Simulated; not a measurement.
A series of calculations on SiH6SO3

## 1. Relaxation

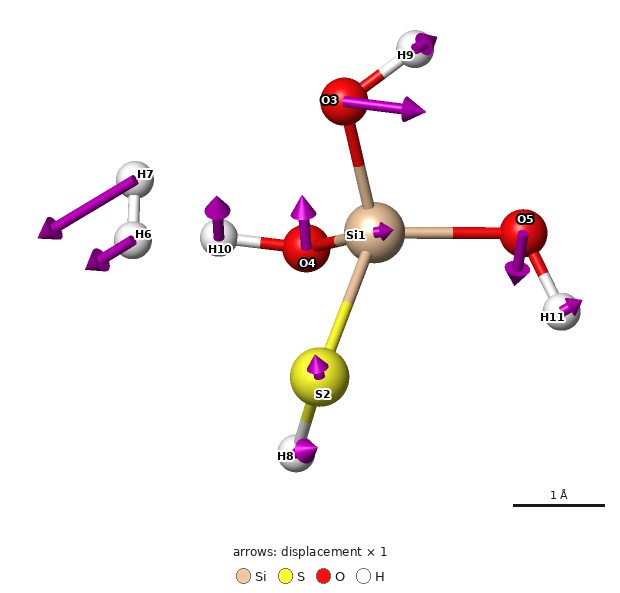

A relaxation of SiH6SO3. The starting structure is drawn; purple arrows show the displacements, at their true length. The two geometries are superimposed by the best rigid fit.

A ball-and-stick model, seen face on.

The run was meant to prepare an end point of a later path (reaction) calculation, from a guessed geometry; whether the relaxed structure still is that end point isn't judged here.

Method: RKS PBE-D4/def2-SVP. Set-up: no spin polarisation; force threshold 0.03 eV/Å; at most 50 steps.

Atoms of which element are displaced furthest, and by how much?

Hydrogen: up to 1.39 Å, against 0.96 Å for oxygen.

What did the optimiser do to the structure, and how much energy did it gain?

The energy falls by 25.5 kJ/mol in 23 accepted moves (27 points after the start). The largest force component goes from 1.8 to 0.029 eV/Å. The line search rejected the trial steps at points 11, 16, 20, 21 of the run, counted from 0. The forces were under the threshold at step 19 (counted from 0), but the run went on from there. H7 moves most after the best rigid fit: 1.39 Å. Largest moves by element: H 1.39 Å, O 0.96 Å, S 0.30 Å, Si 0.22 Å. Near-neighbour distances that change, for instance: H6–H7 0.709 → 0.772 Å, Si1–O3 1.666 → 1.672 Å, Si1–S2 2.161 → 2.156 Å. Among the angles between lasting bonds that change: O3–Si1–O5 106.2° → 113.3°, S2–Si1–O3 107.9° → 101.4°, O4–Si1–O5 107.1° → 102.6°. Among other motions, groups turn about Si1–O5 by about 90°, Si1–O3 by about 70°, Si1–S2 by about 45°. The run took 81 s on 2 threads of Intel(R) Xeon(R) Platinum 8259CL CPU @ 2.50GHz (Skylake/Cascade Lake), with other jobs on the host, peak memory 0.17 GiB.

## 2. Relaxation

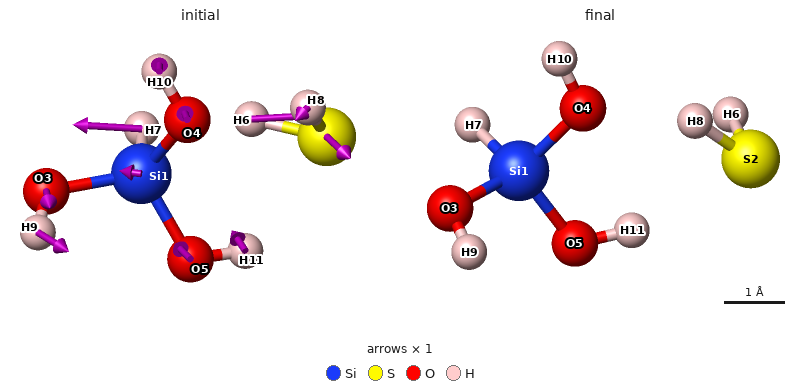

The structure of SiH$_{6}$SO$_{3}$ before (left) and after (right) a relaxation, at one scale. The purple arrows give the displacements, at their true length.

Style: ball-and-stick. Shown at a tilt.

The run was meant to prepare an end point of a later path (reaction) calculation, from a guessed geometry; whether the relaxed structure still is that end point isn't judged here.

These are results of RKS PBE-D4/def2-SVP, not measurements. (no spin polarisation; force threshold 0.03 eV/Å; at most 50 steps)

Q: What changed between the two?

A: H6 moves most after the best rigid fit: 1.33 Å. By element the largest moves are H 1.33 Å, S 0.85 Å, O 0.68 Å, Si 0.39 Å. Near-neighbour distances that change, for instance: Si1–H7 1.452 → 1.493 Å, Si1–O4 1.685 → 1.698 Å, S2–H8 1.365 → 1.375 Å, Si1–O5 1.660 → 1.654 Å. Among the angles between lasting bonds that change: Si1–O5–H11 111.7° → 115.8°, O5–Si1–H7 112.5° → 115.8°, H6–S2–H8 89.0° → 91.7°. Among other motions, groups turn about Si1–O5 by about 40°. Over 15 geometry steps the energy falls by 0.200 eV. Largest force component: 0.82 eV/Å at the start, 0.015 eV/Å at the end.

## 3. Path

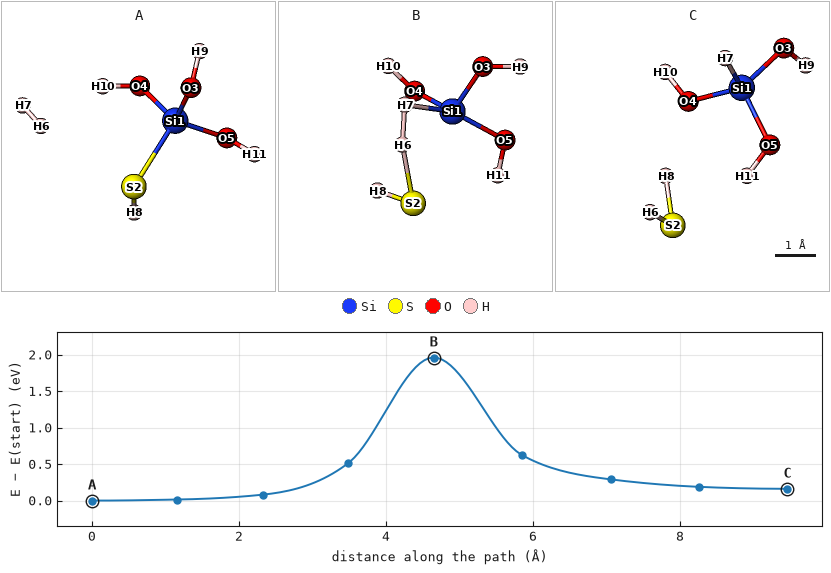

A nudged-elastic-band calculation for SiH$_{6}$SO$_{3}$. Images are numbered from 0 (start) to 8 (end). Frames A to C are images 0, 4, 8. A ball-and-stick model, seen at a tilt.

Computed with an electronic-structure code, RKS PBE-D4/def2-SVP. Run with 7 movable images; climbing image; force threshold 0.03 eV/Å; iteration limit 50; starting path through a guess of the saddle point.

> What happens along the path, and what is the barrier?

Breaking: H6–H7 (0.77 → 1.03 at the top → 4.40 Å), Si1–S2 (2.16 → 2.59 at the top → 3.95 Å). Forming: S2–H6 (3.00 → 1.67 at the top → 1.36 Å), Si1–H7 (3.95 → 1.72 at the top → 1.49 Å). Forward barrier 1.96 eV, backward barrier 1.80 eV, with image 4 at the top; the reaction energy is +0.16 eV. The band converged in 16 iterations, with a climbing image at the top. At the top, the vibrational analysis gives one imaginary mode (901i cm⁻¹), as a transition state must have.
